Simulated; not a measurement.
**LaAs: single-point calculation**

- system: LaAs (slab, 2 atoms in the cell)
- method: DFT, PBE, dispersion d3bj, plane waves, PAW, no spin polarisation

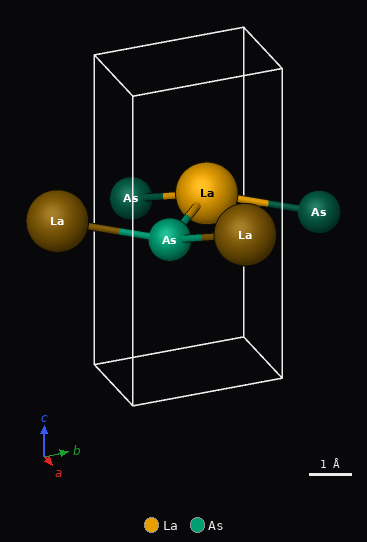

Fig. 1: The structure (ball-and-stick view of the cell of the calculation, with the vacuum cut short, seen slightly off an axis; neighbours outside the cell are drawn fainter).

The input:
```yaml
crystal:
  lattice:
    - [4.7404623167, 0.0, 0.0]
    - [-2.3702311583, 4.1053607919, 0.0]
    - [0.0, 0.0, 28.0]
  atoms:
    - { symbol: La, position: [0.3333333333, 0.6666666667, 0.5101706382] }
    - { symbol: As, position: [0.6666666667, 0.3333333333, 0.4898293618] }
  periodic: [true, true, false]
  symmetry: { detect: false }
basis:
  ecutwfc: 420
kpoints:
  mp_grid: { grid: [6, 6, 1] }
hamiltonian:
  xc: pbe
  dispersion: d3bj
scf:
  occupations: { method: gaussian, width: 0.02 }
  n_extra_bands: 4
output:
  forces: true
  eigenvalues: true
  stress: true
```

Launched with:
```bash
dft run input.yaml --threads 2 --pin off --max-ram 5632MiB --backend cpu --events-out ev --progress --plain --runs-dir out
```

What the program printed:
```
scf.n_extra_bands = 4 over 13 filled bands (N_el = 26.0): the run solves 17 bands
Engine: dft, aarch64-unknown-linux-gnu
Pseudopotentials: kind: paw
Pseudopotential: La, paw, valence charge 11, recommended cutoff 420 eV (normal), La.paw
Pseudopotential: As, paw, valence charge 15, recommended cutoff 420 eV (normal), As.paw
Functional definition: PBE
  parameter kappa = 0.804
  parameter beta = 0.06672455060314922
  exchange = pbe_x(kappa = kappa, mu = beta*pi^2/3)
  correlation = pbe_c(beta = beta)
Crystal: 2 atoms, lattice volume = 544.917 Å³
Basis set: ecut = 420 eV, 10587 PW (Γ), exchange–correlation on 64×64×384 points (8 copies of the dense FFT grid, shifted against one another)
Bands: 17, of which v1, the nominal top of the filled ones, is band 13 counted from 1 (12 counted from 0)
Symmetry: 1 space group operations
k-points: 20 of 36 (time reversal used)
Non-local potential: La, projectors of the file, l = 0: 3, l = 1: 2, l = 2: 2, l = 3: 3
Non-local potential: As, projectors of the file, l = 0: 2, l = 1: 2, l = 2: 3, l = 3: 1
PAW form: soft (Blöchl's): semilocal exchange-correlation on the pseudo side does not see the compensation charge
PAW one-centre angular grid: La, 590 points (default); XC on 64 Gauss nodes
PAW one-centre angular grid: As, 590 points (default); XC on 64 Gauss nodes
Initial density: superposition of atomic densities (neutral atoms: chi_scale 0, normalization atom), corrected by the library's trained network
Initial wavefunctions: pseudopotential atomic-orbital guess
Functional: x = pbe(κ = 0.804, μ = 0.2195149727645171), c = pbe(β = 0.06672455060314922)
SCF iter   1: F=—  HF=-11107.370812 eV  |F-HF|=—  |Δ(HF+E_count)|=         —  Δρ=1.24e-3  dr2=8.10e-2  ethr=1.77e-3  ⟨swp⟩=8.8  Hψ=2133  notcnv=0
preconditioner: auto → Resta (q_TF=auto, 1.643 Å⁻¹)  ε∞=1.8  [insulator: Δε(μ)=1.164 eV  Ē_g=4.911 eV  σ=0.020 eV  W_gap=1.00  n_scr=44 (ndim 8)  ℏωp=4.5 eV  f_vac=0.805  D(μ)=0.00/eV (n_scr^D=0)  ε∞_Penn≈1.8  vacuum switching on, ρ_ref=1.7e-3 e/Å³]
SCF iter   2: F=—  HF=-11107.367094 eV  |F-HF|=—  |Δ(HF+E_count)|=   3.72e-3  Δρ=1.20e-3  dr2=4.07e-2  ethr=3.11e-4  ⟨swp⟩=4.5  Hψ=885  notcnv=0
SCF iter   3: F=—  HF=-11107.361743 eV  |F-HF|=—  |Δ(HF+E_count)|=   5.35e-3  Δρ=4.53e-4  dr2=2.44e-3  ethr=1.56e-4  ⟨swp⟩=5.2  Hψ=653  notcnv=0
SCF iter   4: F=—  HF=-11107.363453 eV  |F-HF|=—  |Δ(HF+E_count)|=   1.71e-3  Δρ=2.01e-4  dr2=4.62e-4  ethr=9.38e-6  ⟨swp⟩=4.0  Hψ=721  notcnv=0  defer=2
SCF iter   5: F=—  HF=-11107.363478 eV  |F-HF|=—  |Δ(HF+E_count)|=   2.46e-5  Δρ=7.13e-5  dr2=3.95e-5  ethr=1.78e-6  ⟨swp⟩=2.6  Hψ=567  notcnv=0
SCF iter   6: F=—  HF=-11107.363596 eV  |F-HF|=—  |Δ(HF+E_count)|=   1.18e-4  Δρ=2.50e-5  dr2=9.83e-6  ethr=1.52e-7  ⟨swp⟩=3.5  Hψ=741  notcnv=0
SCF iter   7: F=—  HF=-11107.363595 eV  |F-HF|=—  |Δ(HF+E_count)|=   5.10e-7  Δρ=7.17e-6  dr2=3.94e-7  ethr=3.78e-8  ⟨swp⟩=2.5  Hψ=631  notcnv=0
SCF iter   8: F=-11107.363596 eV  HF=-11107.363596 eV  |F-HF|=1.11e-8  |Δ(HF+E_count)|=   5.81e-7  Δρ=1.67e-6  dr2=2.17e-8  ethr=3.85e-10  ⟨swp⟩=12.9  Hψ=2193  notcnv=0
SCF 1 converged in 8 iterations: F = -11107.363596 eV  dr2 = 2.17e-8
  greatest PAW one-centre occupation: 0.999 electrons in one spin orbital (limit 2), on the As atom at site 1 (counted from 0), in its partial waves of l = 2
```

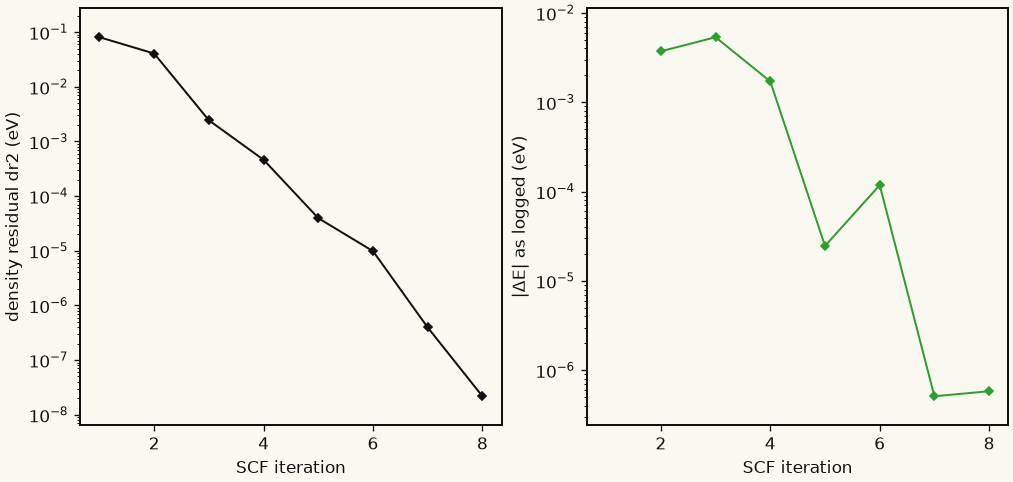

Fig. 2: Convergence of the self-consistent field: density residual dr2 and size of the energy change against the SCF iteration. The residual falls at every step.

```
SCF converged after 8 iterations
Free energy (F): -11107.363596 eV
Harris-Foulkes:  -11107.363596 eV  (|F-HF|=1.11e-8)
Internal energy: -11107.363596 eV  (E = F + TS)
E sigma→0 (E₀):  -11107.363596 eV
Fermi energy:    -3.411118 eV
--- Per-component energies (eV) ---
  E_band       = -615.871620
  E_kinetic    = 296.138674
  E_local      = -22298.487565  (includes V_loc(G=0)·N_el)
  E_nonlocal   = -574.437657
  E_hartree    = 11009.323767
  E_xc         = -218.195915
  E_vxc        = -226.157680  (∫ρ·V_xc dr)
  E_paw        = -7251.947862  (= ΣΔE_a)
  E_vpaw       = 168.420205  (= ΣTr[D̂ρ^β])
  E_aug_tail   = 0.000008  (compensation charges beyond the density's cutoff)
  E_ewald      = 7930.511143
  E_disp       = -0.268188  (pairwise vdW)
  E_smearing   = -0.000000  (= −TS)
  E_closure    = -0.000000  (closes the sum)
  Σ components = -11107.363596   (vs F -11107.363596, Δ=0.00e0)
--- Forces (eV/Å), atoms counted from 1 ---
  atom   1  La     0.00000091     0.00000261    -0.00149334
  atom   2  As    -0.00000105    -0.00000483     0.00158001
  max |Σ_I F_I| component: 8.67e-5 eV/Å
--- 2D stress c σ (N/m, compression-positive) ---
        1.268229       0.000001       0.000000
        0.000001       1.268219       0.000000
        0.000000       0.000000       0.000000
  P = ½ c Tr σ = 1.2682 N/m
--- Band table (eV; the first three rows and the last of 20) ---
  k-point 0: bands = ["-37.2580", "-37.2384", "-37.2384", "-37.2082", "-37.2082", "-36.0701", "-20.0054", "-19.7383", "-19.7383", "-12.6870", "-5.0606", "-5.0606", "-4.4855", "-2.9124 (-2.9124°)", "-1.5666", "-1.3886", "-1.3886"]
  k-point 1: bands = ["-37.2571", "-37.2390", "-37.2384", "-37.2100", "-37.2081", "-36.0656", "-20.0004", "-19.8169", "-19.7521", "-12.5225", "-5.2010", "-4.8172", "-4.4570", "-2.6866 (-2.6866°)", "-1.5436", "-1.3904", "-1.3697"]
  k-point 2: bands = ["-37.2548", "-37.2405", "-37.2384", "-37.2135", "-37.2079", "-36.0567", "-19.9999", "-19.9564", "-19.7795", "-12.2113", "-5.2248", "-4.3956", "-4.2505", "-2.1968", "-1.6190", "-1.4065", "-1.3868"]
  k-point 19: bands = ["-37.2532", "-37.2416", "-37.2384", "-37.2152", "-37.2078", "-36.0522", "-20.0473", "-19.9749", "-19.7931", "-12.0658", "-5.1600", "-4.2434", "-3.9103", "-1.9152", "-1.6885", "-1.4762", "-1.3782"]
  ° read free of the cell's end (the report's vacuum.weakly_bound_levels)
```

Key numbers:

```csv
quantity,value
outcome,converged
electrons treated,26
free energy,−11107.3636 eV
Fermi energy,−3.411 eV
gap on the k-point mesh,1.00 eV
largest force (length of the vector),0.002 eV/Å
hardware,"2 threads of Arm Neoverse V1, 24 GiB of memory available, shared host"
wall time,10 s (CPU time 20 s)
peak memory,0.66 GiB
```

Remarks:

Settings chosen away from the usual ones: scf.n_extra_bands set to 4; crystal.symmetry set to {"detect": false}.
